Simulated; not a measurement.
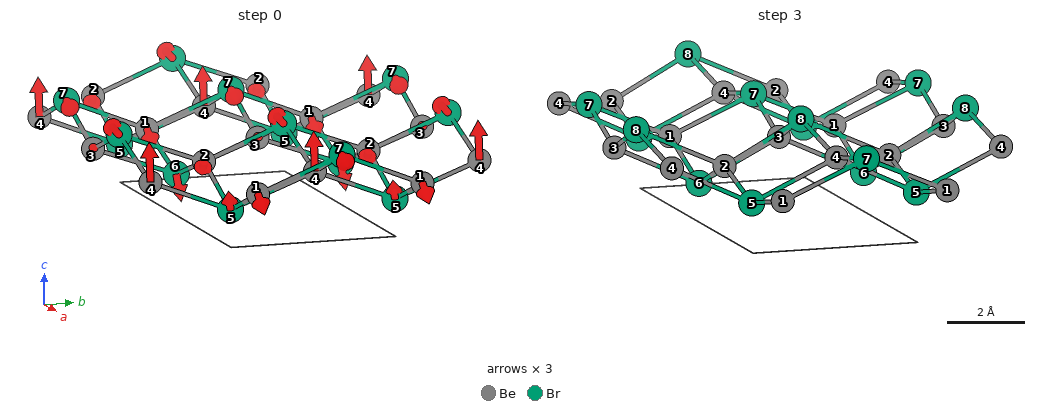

The structure of a free-standing layer of BeBr (a generated structure, set up in P1) (coarse preliminary run) before (left) and after (right) a relaxation, at one scale. The red arrows give the displacements (the part carried along by the change of the cell is left out), magnified 3 times.

Style: ball-and-stick. Shown: the cell of the calculation, outlined in the plane, without the vacuum, slightly off an axis.

Level of theory: DFT PBE, scalar-relativistic, plane waves, PAW.

The input:
```yaml
crystal:
  lattice:
    - [9.4298564778, -0.1402913986, 0.0]
    - [-0.0701456993, 4.5372295176, 0.0]
    - [0.0, 0.0, 26.98150144]
  atoms:
    - { symbol: Be, position: [0.2438343972, -0.0010722961, 0.2823864469] }
    - { symbol: Be, position: [0.7599084231, -0.0026324816, 0.2835029262] }
    - { symbol: Be, position: [0.4968092416, 0.5004533229, 0.2846498465] }
    - { symbol: Be, position: [0.0013353136, 0.5087477662, 0.2838997343] }
    - { symbol: Br, position: [-0.0012386189, -0.0030222974, 0.251682961] }
    - { symbol: Br, position: [0.4987449771, 0.0046953694, 0.2545719875] }
    - { symbol: Br, position: [0.2531569142, 0.503298774, 0.316263886] }
    - { symbol: Br, position: [0.7474493521, 0.4895318426, 0.3146895169] }
  periodic: [true, true, false]
basis:
  ecutwfc: 420
kpoints:
  mp_grid: { grid: [4, 6, 1] }
hamiltonian:
  xc: pbe
scf:
  occupations: { method: gaussian, width: 0.2 }
  lower_state_search: "off"
output:
  forces: true
  stress: true
  eigenvalues: true
relax:
  adjacent_minimum: "off"
  f_tol: 0.025
  max_steps: 60
  cell: { stress_2d_tol: 0.08 }
```

Command:
```bash
dft run input.yaml --threads 1 --pin off --max-ram 2048MiB --backend cpu --events-out ev --progress --plain --runs-dir out
```

Summarise the run.

Answer. The run was cut off at its time limit before the relaxation converged, so the last structure is only a point on the way. The energy falls by 0.137 eV per cell of the calculation in 3 geometry steps. Largest force component: 0.23 eV/Å at the start, 0.34 eV/Å at the end. The largest move relative to the cell and the layer's centre is that of Be4, 0.36 Å at 12° to the normal (+c side). By element the largest moves are Be 0.36 Å, Br 0.33 Å. In the plane the drawn cell goes a 9.431 → 9.407 Å (−0.3 %), b 4.538 → 4.531 Å (−0.2 %). Some distances before and after: Be3–Br8 2.501 → 2.161 Å, Be3–Br7 2.451 → 2.168 Å, Be4–Br7 2.531 → 2.805 Å, Be1–Br5 2.455 → 2.671 Å. Bond angles that change, for instance: Be1–Br5–Be2 139.4° → 154.9°, Be3–Br6–Be3 140.6° → 128.9°, Br6–Be3–Br6 140.6° → 128.9°.

The PBE cell relaxation behind this (8 atoms in its input) was stopped at its time limit after 4.3 min of wall time on one thread of AMD EPYC 7R43 (Zen 3), with a peak memory of 1 GiB. The host was shared, so the time is rough. The program was a development build.
